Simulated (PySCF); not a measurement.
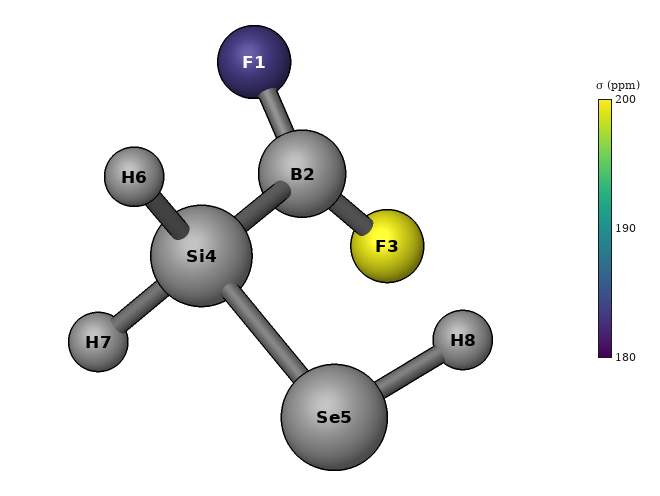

Atoms are coloured by their isotropic NMR shieldings (F only, the others grey). Geometry: a frame of a GFN2-xTB molecular-dynamics simulation, not a minimum. Level of theory: GIAO PBE0/pcSseg-1 NMR shielding, non-relativistic, gas phase (PySCF 2.14.0).

List the isotropic NMR shieldings of the F atoms.

```
atom  σ (ppm)
  F1    183.5
  F3    199.3
```

The PBE0/pcSseg-1 NMR shielding run behind this (8 atoms in its input) took 24 s (wall time) on one thread (processor not recorded).
